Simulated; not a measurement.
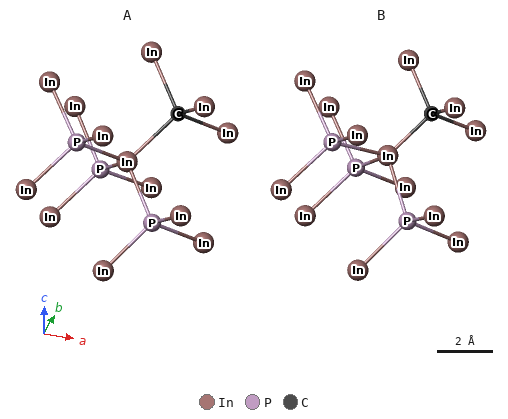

Two geometries of a defect cell of composition In32P31C (cell charge +1), drawn at one scale. One is the start of a relaxation, the other its converged end. The picture is a ball-and-stick view of the atoms within 4.2 Å of the atom that moves most (axes of the cell of the calculation (origin shifted)), seen from a free direction.

Level of theory: DFT, PBEsol, PAW, plane waves. Set-up: plane-wave cutoff 420 eV; k-point mesh 1 × 1 × 1; mesh shifted by (0.25, 0.25, 0.25); no spin polarisation; atoms relaxed in a fixed cell; force threshold 0.03 eV/Å; at most 80 steps.

Which one is relaxed?

Structure B is the relaxed one. The largest moves, 0.33 Å, are those of In atoms. By element the largest moves are In 0.33 Å, P 0.12 Å, C 0.02 Å. The cell doesn't change. Some distances before and after: C–In 2.555 → 2.210 Å, C–In 2.528 → 2.222 Å, In–P 2.525 → 2.605 Å, In–P 2.494 → 2.551 Å. Among the angles between lasting bonds that change: In–P–In 109.1° → 116.9°, P–In–P 109.7° → 102.4°, In–P–In 110.0° → 116.9°. After 5 geometry steps the energy has fallen by 1.830 eV per cell of the calculation. Largest force component: 1.4 eV/Å at the start, 0.0085 eV/Å at the end. The run took 12 s on 1 × NVIDIA GB300 Max-Q with 8 threads of Arm Neoverse-V2, peak memory 2.1 GiB.

Limits of the set-up: the cell is charged, on a uniform background, and energies carry no finite-size correction.
